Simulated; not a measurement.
CO$_{2}$: several calculations on one system

Part 1: Relaxation

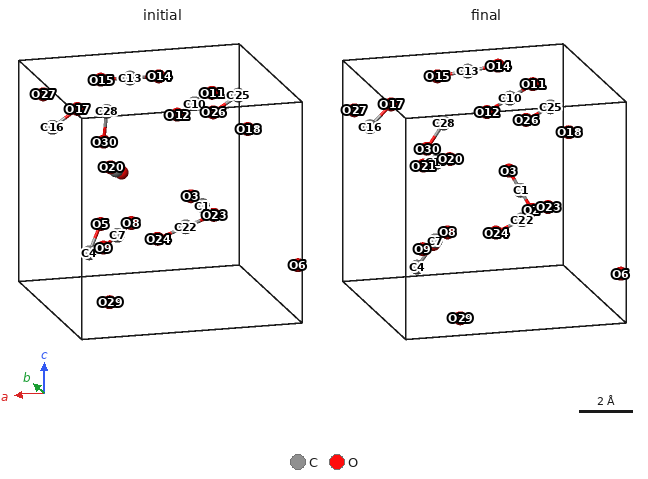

The structure of an amorphous cell of composition CO$_{2}$ before (left) and after (right) a relaxation, at one scale.

The picture is a ball-and-stick view of the cell of the calculation, seen from a free direction.

The cell holds 10 CO2. The run prepares the start of a later molecular dynamics calculation, from a guessed geometry.

Computed with DFT PBE-D3(BJ), scalar-relativistic, plane waves, PAW.

The input:
```yaml
accuracy: low
crystal:
  lattice:
    - [8.706588, 0.0, 0.0]
    - [0.0, 8.706588, 0.0]
    - [0.0, 0.0, 8.706588]
  atoms:
    - { symbol: C, position: [0.3933137, 0.2074448, 0.5064861] }
    - { symbol: O, position: [0.3169639, 0.2943866, 0.4362127] }
    - { symbol: O, position: [0.4696634, 0.120503, 0.5767596] }
    - { symbol: C, position: [0.9538496, 0.0432056, 0.3772893] }
    - { symbol: O, position: [0.8970609, 0.0606364, 0.4989352] }
    - { symbol: O, position: [1.0106382, 0.0257748, 0.2556435] }
    - { symbol: C, position: [0.7273028, 0.3880767, 0.3493214] }
    - { symbol: O, position: [0.6938315, 0.2842529, 0.4294886] }
    - { symbol: O, position: [0.7607741, 0.4919006, 0.2691542] }
    - { symbol: C, position: [0.3613654, 0.4422923, 0.9030642] }
    - { symbol: O, position: [0.3119756, 0.3392768, 0.9756931] }
    - { symbol: O, position: [0.4107552, 0.5453078, 0.8304353] }
    - { symbol: C, position: [0.529631, 0.8831431, 0.9162542] }
    - { symbol: O, position: [0.419474, 0.8068224, 0.935414] }
    - { symbol: O, position: [0.639788, 0.9594638, 0.8970944] }
    - { symbol: C, position: [0.9858126, 0.5155786, 0.8241045] }
    - { symbol: O, position: [0.8736671, 0.5108497, 0.8997849] }
    - { symbol: O, position: [1.0979581, 0.5203076, 0.7484241] }
    - { symbol: C, position: [0.6612212, 0.6408921, 0.5737361] }
    - { symbol: O, position: [0.6481506, 0.7734828, 0.5497491] }
    - { symbol: O, position: [0.6742918, 0.5083014, 0.597723] }
    - { symbol: C, position: [0.3360771, 0.6729773, 0.2835676] }
    - { symbol: O, position: [0.2201408, 0.6315406, 0.3398551] }
    - { symbol: O, position: [0.4520133, 0.7144141, 0.2272801] }
    - { symbol: C, position: [0.0349091, 0.8905965, 0.7998533] }
    - { symbol: O, position: [0.1401495, 0.9228741, 0.7210555] }
    - { symbol: O, position: [-0.0703314, 0.8583188, 0.8786512] }
    - { symbol: C, position: [0.8236981, 0.2216234, 0.9607315] }
    - { symbol: O, position: [0.7945028, 0.2767122, 1.0808954] }
    - { symbol: O, position: [0.8528934, 0.1665346, 0.8405676] }
basis:
  ecutwfc: 420.0
kpoints:
  mp_grid: { grid: [1, 1, 1] }
hamiltonian:
  xc: pbe
  dispersion: d3bj
scf:
  occupations: { method: fermi_dirac, width: 0.02 }
  lower_state_search: "off"
relax:
  f_tol: 0.3
  max_steps: 15
  adjacent_minimum: "off"
```

Launched with:
```bash
dft run input.yaml --threads 1 --pin off --max-ram 3072MiB --backend cpu --events-out ev --progress --plain --runs-dir out
```

> Summarise the run.

The largest move is that of O29, 1.18 Å along [−2 −1 −1]. Largest moves by element: O 1.18 Å, C 0.69 Å. The lattice vectors keep their values. Near-neighbour distances that change, for instance: C10–O11 1.179 → 1.170 Å. Over 8 accepted moves (9 points after the start) the energy falls by 51.9 meV per atom. Largest force component: 1.3 eV/Å at the start, 0.26 eV/Å at the end. 1 step only repeated the SCF at the same geometry. Cost: 50 s on 1 thread of Arm Neoverse V1 (shared host), peak memory 0.55 GiB.

Limits of the set-up: the program's low-accuracy preset was used.

Part 2: Dynamics

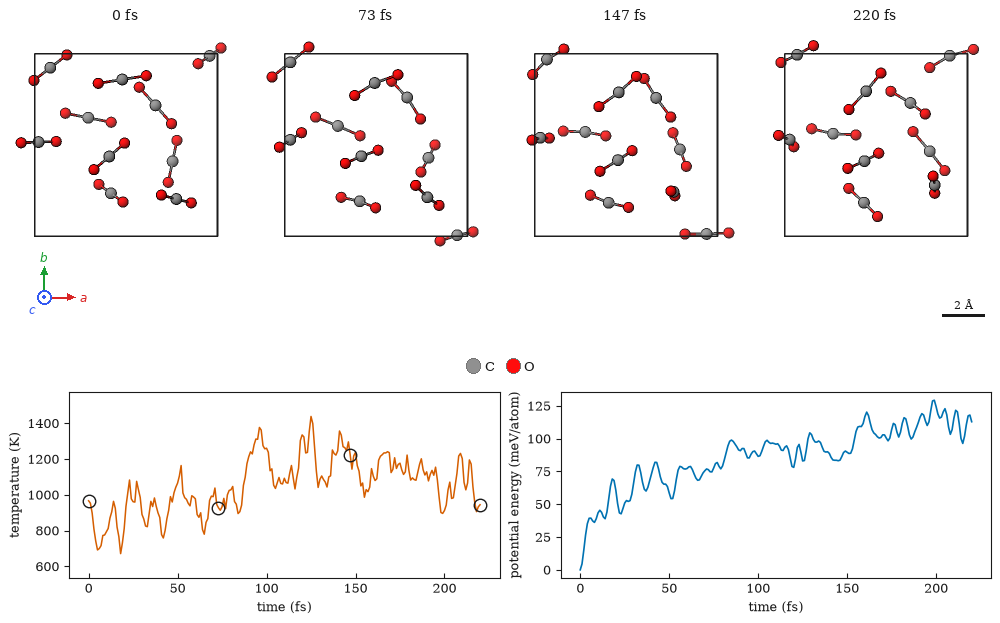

First-principles dynamics of a periodic cell with 10 CO2 at 1.107 g/cm³, 220 fs long. Frames and the history of the run. Style: ball-and-stick. Shown: the simulation cell, along the c axis. Atoms that leave the cell re-enter on the other side.

The calculation used an electronic-structure code, DFT PBE-D3(BJ), scalar-relativistic, plane waves, PAW. Settings: plane-wave cutoff 420 eV; k-point mesh 1 × 1 × 1; Fermi-Dirac smearing 0.02 eV; low-accuracy preset; Langevin thermostat (NVT); set temperature 1000 K; time step 1 fs; friction 0.02 per fs.

**What happens in this trajectory?**

In the second half of the run the atoms are, in the root-mean-square, this far from where they began (common drift taken out): O 0.96 Å, C 0.63 Å. The heavy atoms stay within a fraction of a molecule's size of their starting places; so short a run doesn't tell a liquid from a solid. The mean temperature in the second half is 1135 K (standard deviation 109 K). The potential energy still changes at the end, so equilibrium isn't shown. The potential energy in the second half lies on average 103 meV per atom above the first frame.

Limits of the set-up: the program's low-accuracy preset was used.

Cost: 20 min on 1 thread of Arm Neoverse V1, on a shared host, peak memory 0.59 GiB.

Part 3: Dynamics

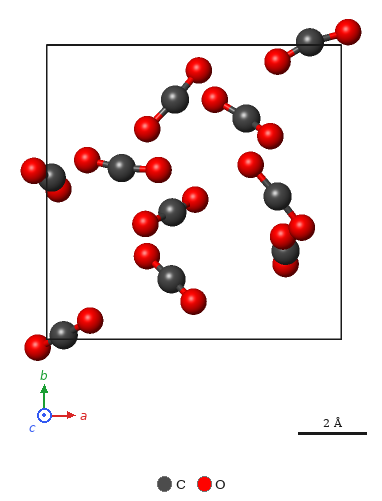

Starting frame of a dynamics run of a periodic cell with 10 CO2 at 1.107 g/cm³. It starts from the last geometry of an earlier run, with fresh velocities. The picture is a ball-and-stick view of the simulation cell, seen along the c axis.

The calculation used DFT PBE-D3(BJ), scalar-relativistic, plane waves, PAW.

Input
```yaml
accuracy: low
crystal:
  lattice:
    - [8.706588, 0.0, 0.0]
    - [0.0, 8.706588, 0.0]
    - [0.0, 0.0, 8.706588]
  atoms:
    - { symbol: C, position: [0.4193604, 0.20006854, 0.66638091] }
    - { symbol: O, position: [0.33615129, 0.27858236, 0.58659589] }
    - { symbol: O, position: [0.49421185, 0.12394418, 0.74565074] }
    - { symbol: C, position: [0.88948907, 0.00496574, 0.36448399] }
    - { symbol: O, position: [0.77959376, -0.0605076, 0.37865083] }
    - { symbol: O, position: [1.01940719, 0.03971727, 0.33893938] }
    - { symbol: C, position: [0.77982182, 0.4813504, 0.39893613] }
    - { symbol: O, position: [0.86224084, 0.37547213, 0.38516602] }
    - { symbol: O, position: [0.68846214, 0.58894855, 0.3949002] }
    - { symbol: C, position: [0.42227782, 0.42737327, 0.92628568] }
    - { symbol: O, position: [0.33089102, 0.38795202, 1.0251465] }
    - { symbol: O, position: [0.50017935, 0.4708278, 0.83320079] }
    - { symbol: C, position: [0.43144706, 0.81036796, 1.04323596] }
    - { symbol: O, position: [0.33708158, 0.71012285, 1.05614472] }
    - { symbol: O, position: [0.51227825, 0.9094661, 0.98418577] }
    - { symbol: C, position: [1.01251882, 0.54546497, 0.78224406] }
    - { symbol: O, position: [0.95195287, 0.56841278, 0.9027089] }
    - { symbol: O, position: [1.03531289, 0.50630035, 0.66092886] }
    - { symbol: C, position: [0.6737851, 0.74615139, 0.61709736] }
    - { symbol: O, position: [0.56657408, 0.80999538, 0.56576988] }
    - { symbol: O, position: [0.75518631, 0.68609494, 0.71082053] }
    - { symbol: C, position: [0.25038959, 0.57763883, 0.28908639] }
    - { symbol: O, position: [0.13321425, 0.6048756, 0.23270193] }
    - { symbol: O, position: [0.37550018, 0.57128154, 0.33500075] }
    - { symbol: C, position: [0.0532081, 1.00997874, 0.77267044] }
    - { symbol: O, position: [0.1429789, 1.05990864, 0.8664432] }
    - { symbol: O, position: [-0.03520746, 0.9679019, 0.68015396] }
    - { symbol: C, position: [0.80698645, 0.29659966, 1.00307999] }
    - { symbol: O, position: [0.79844674, 0.34523432, 1.12974749] }
    - { symbol: O, position: [0.80694862, 0.25174326, 0.8764182] }
basis:
  ecutwfc: 420.0
kpoints:
  mp_grid: { grid: [1, 1, 1] }
hamiltonian:
  xc: pbe
  dispersion: d3bj
scf:
  occupations: { method: fermi_dirac, width: 0.02 }
  lower_state_search: "off"
md:
  timestep: 1.5
  n_steps: 260
  ensemble: nvt_nose_hoover
  temperature: 1000.0
  initial_velocities: maxwell_boltzmann
  seed: 587045
  nose_hoover: { tau: 100.0, chain_length: 1 }
```

Command:
```bash
dft run input.yaml --threads 1 --pin off --max-ram 3072MiB --backend cpu --events-out ev --progress --plain --runs-dir out
```

**What does the trajectory do?**

Over the second half the temperature averages 922 K (spread ±83 K). The potential energy in the second half lies on average 31.5 meV per atom below the first frame. Root-mean-square distances from the starting positions over the second half, with the common drift of all atoms taken out: O 2.14 Å, C 1.53 Å. The molecules turn and drift from their places. The conserved quantity stays between −1.8 and 1.4 meV per atom of its start. A straight-line fit has a slope that amounts to −0.54 meV per atom over 390 fs (0.4 % of the mean kinetic energy), and the ripple about it is 4.4 % of the kinetic energy's fluctuation. With a drift under 2 % and a ripple under 7 %, the integration is accurate.

Along the run (each row but the first and the last is the mean over the interval that it begins):

| time (fs) | potential energy (meV/atom) | T (K) |
| --- | --- | --- |
| 0.0 | 0.0 | 1000 |
| 39.0 | -19.2 | 1125 |
| 78.0 | -14.9 | 1029 |
| 117.0 | -14.0 | 957 |
| 156.0 | -31.5 | 1040 |
| 195.0 | -34.3 | 996 |
| 234.0 | -26.5 | 874 |
| 273.0 | -31.2 | 887 |
| 312.0 | -29.7 | 883 |
| 351.0 | -35.5 | 966 |
| 390.0 | -34.6 | 990 |

The paths of the atoms:

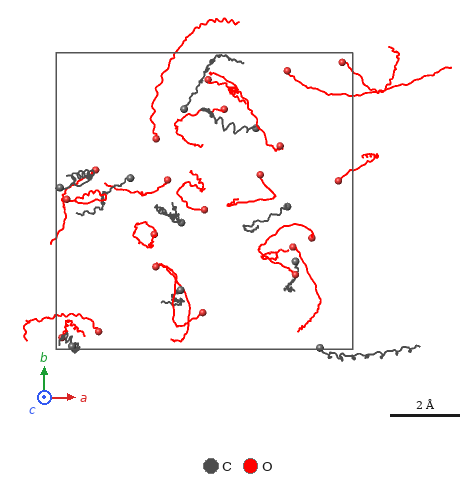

Limits of the set-up: the program's low-accuracy preset was used.

The run took 24 min on 1 thread of Arm Neoverse V1 (shared host), peak memory 0.57 GiB.
